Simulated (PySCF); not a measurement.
**One shape, several levels: triplet NBrO**

Aim: a comparison of 6 runs (U-wB97X-V/STO-6G, NEVPT2(4,4)/STO-6G, UCISD/STO-6G, ROCCSD(T)/STO-6G, UCCSD(T)/STO-6G, FCI/STO-6G) of triplet NBrO. The job is set up through a Python script.

Program for the calculation: PySCF 2.14.0.

12 further runs of the same task are left out: 5 that didn't finish, 7 set aside as unsound or not needed.

### Step 1. The molecule

The species is NBrO (3 atoms), meant as a triplet with charge 0. As SMILES of the parent species, `O=NBr`. The coordinates come from a GFN2-xTB relaxation. That shape belongs to the parent species and isn't relaxed for this state.

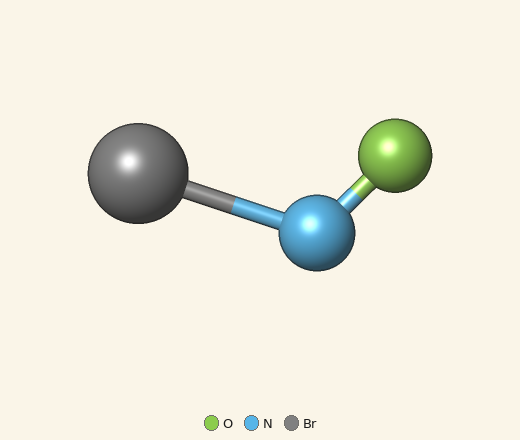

Viewed from a chosen angle; oxygen green, nitrogen blue, bromine grey.

### Step 2. A single-point energy at U-wB97X-V/STO-6G (run 1)

Input file geometry.xyz:

```xyz
3
BrNO
O      0.940720    -0.638530     0.448830
N     -0.074760    -0.582070    -0.103500
Br    -0.865960     1.220600    -0.345330
```

Input file input.py:

```python
from pyscf import gto, dft

mol = gto.M(
    atom='geometry.xyz',
    verbose=4,
    charge=0,
    max_memory=1860,
    basis='sto-6g',
    spin=2,
)

mf = dft.UKS(mol)
mf.xc = 'wb97x-v'
mf.conv_tol = 1e-10
mf.grids.level = 5
mf.nlcgrids.level = 1
mf.kernel()
if not mf.converged:
    mf = mf.newton().run(mf.mo_coeff, mf.mo_occ)

etot = mf.e_tot
print(f'total energy: {etot:.8f} hartree')
```

Run with:

```console
$ OMP_NUM_THREADS=1 python input.py
```

The log of the run:

```text
PySCF version 2.14.0

[... 63 lines left out ...]
WARN: HOMO -0.154744003382425 >= LUMO -0.392338806080776
[... 50 lines left out ...]
converged SCF energy = -2690.16370889902  <S^2> = 2.0109988  2S+1 = 3.0073236
total energy: -2690.16370890 hartree
```

It took 31 s on 1 thread of AMD EPYC 7R43 (Zen 3), shared host; peak memory 0.24 GiB.

### Step 3. A single-point energy at NEVPT2(4,4)/STO-6G (run 2)

Input file job.py:

```python
import numpy
from pyscf import gto, scf, mp, mcscf, mrpt

mol = gto.M(
    atom='''
O      0.940720    -0.638530     0.448830
N     -0.074760    -0.582070    -0.103500
Br    -0.865960     1.220600    -0.345330
''',
    spin=2,
    verbose=3,
    charge=0,
    max_memory=1860,
    basis='sto-6g',
)

mf = scf.ROHF(mol)
mf.conv_tol = 1e-10
mf.kernel()
if not mf.converged:
    mf = mf.newton().run(mf.mo_coeff, mf.mo_occ)

pt = mp.MP2(scf.addons.convert_to_uhf(mf)).run()
noons, natorbs = mcscf.addons.make_natural_orbitals(pt)
print('natural occupations', numpy.round(noons[:40], 4))
cas = mcscf.CASSCF(mf, 4, 4)
cas.fix_spin_(ss=2.0)
cas.natorb = True
cas.kernel(natorbs)
e_pt2 = mrpt.NEVPT(cas).kernel()
e_final = cas.e_tot + e_pt2
print(f'total energy: {e_final:.8f} hartree')
```

Run with:

```console
$ OMP_NUM_THREADS=1 python job.py
```

The log of the run:

```text
converged SCF energy = -2688.33424703119
E(UMP2) = -2688.43938527083  E_corr = -0.105138239638075
E(SCS-UMP2) = -2688.43169062697  E_corr = -0.0974435957828831
natural occupations [2.     2.     2.     2.     2.     2.     2.     2.     2.     2.
 2.     2.     2.     2.     2.     2.     1.9992 1.9987 1.9987 1.9985
 1.9917 1.9796 1.9756 1.9602 1.0206 1.0143 0.0388 0.0242]
CASSCF energy = -2688.37464299569
CASCI E = -2688.37464299569  E(CI) = -4.49323401376569  S^2 = 2.0000000
Sr    (-1)',   E = -0.00016024086948
Si    (+1)',   E = -0.01751497356887
Sijrs (0)  ,   E = -0.01105023673478
Sijr  (+1) ,   E = -0.01675619853653
Srsi  (-1) ,   E = -0.00020713033790
Srs   (-2) ,   E = -0.00015471294698
Sij   (+2) ,   E = -0.00438272785815
Sir   (0)' ,   E = -0.02011640181564
Nevpt2 Energy = -0.070342622668329
total energy: -2688.44498562 hartree
```

Run time: 1.8 s. Hardware: 1 thread of AMD EPYC 7R43 (Zen 3), shared host; peak memory 0.12 GiB.

Runs 3 to 5 aren't shown in full; the table further down has their settings and results.

### Step 4. A single-point energy at FCI/STO-6G (run 6)

Input file run.py:

```python
from pyscf import gto, scf, mcscf

molecule = gto.M(
    atom=[
    ('O', (0.940720, -0.638530, 0.448830)),
    ('N', (-0.074760, -0.582070, -0.103500)),
    ('Br', (-0.865960, 1.220600, -0.345330)),
],
    max_memory=1860,
    basis='sto-6g',
    verbose=4,
    charge=0,
    spin=2,
)

myscf = scf.ROHF(molecule)
myscf.conv_tol = 1e-10
myscf.kernel()
if not myscf.converged:
    myscf = myscf.newton().run(myscf.mo_coeff, myscf.mo_occ)

cas = mcscf.CASCI(myscf, myscf.mo_coeff.shape[-1] - 11, (molecule.nelec[0] - 11, molecule.nelec[1] - 11))  # full CI above the frozen core
cas.fix_spin_(ss=2.0)
cas.kernel()
e_tot = cas.e_tot
print('E(%s) = %.9f' % ('FCI', e_tot))
```

Run with:

```console
$ OMP_NUM_THREADS=1 python run.py
```

The log of the run:

```text
PySCF version 2.14.0

[... 67 lines left out ...]
converged SCF energy = -2688.33424703119
[... 1 line left out ...]
******** <class 'pyscf.mcscf.casci.CASCI'> ********
CAS (15e+13e, 17o), ncore = 11, nvir = 0
natorb = False
canonicalization = True
sorting_mo_energy = False
******** <class 'pyscf.fci.addons.SpinPenaltyFCISolver'> ********
max. cycles = 200
conv_tol = 1e-08
davidson only = True
linear dependence = 1e-12
level shift = 0.001
max iter space = 12
nroots = 1
pspace_size = 400
spin = None
Density matrix diagonal elements [1.99999434 1.99999894 1.99999881 1.99999998 1.99999998 1.99287721
 1.99134996 1.99087082 1.96888078 1.9520368  1.93947523 1.99603821
 1.98625107 1.01652077 1.03269134 0.10339    0.02962577]
CASCI converged
CASCI E = -2688.46893892087  E(CI) = -231.678486013159  S^2 = 2.0000000
E(FCI) = -2688.468938921
```

It took 14 s on 1 thread of AMD EPYC 7R43 (Zen 3), shared host; peak memory 0.19 GiB.

### Step 5. All runs side by side

| run | level | integration grid | nlc grid | energy (Eh) | dipole moment (D) of the reference | ⟨S²⟩ | wall time |
| --- | --- | --- | --- | --- | --- | --- | --- |
| 1 | U-wB97X-V/STO-6G | 5 | 1 | -2690.163709 | 0.28 | 2.011 | 31 s |
| 2 | NEVPT2(4,4)/STO-6G | – | – | -2688.444986 | 0.52 | – | 1.8 s |
| 3 | UCISD/STO-6G | – | – | -2688.459602 | 0.39 | 2.092 | 1.5 s |
| 4 | ROCCSD(T)/STO-6G | – | – | -2688.467035 | 0.52 | 2.000 | 1.7 s |
| 5 | UCCSD(T)/STO-6G | – | – | -2688.466986 | 0.39 | 2.092 | 1.8 s |
| 6 | FCI/STO-6G | – | – | -2688.468939 | 0.52 | – | 14 s |

### Step 6. Summary of results

| quantity | value |
| --- | --- |
| run 6: total energy | -2688.46894 Eh |
| run 6: dipole moment (Hartree–Fock density) | 0.52 D |
| run 6: correlation energy (11 core orbitals frozen) | -134.7 mEh |

Against full CI in this basis: UCISD +9.3 mEh; ROCCSD(T) +1.9 mEh; UCCSD(T) +2.0 mEh. In runs 1, 2, 3, 4, 5, 6 the basis is minimal, so the values are rough. All runs together took 52 s, the longest 31 s.
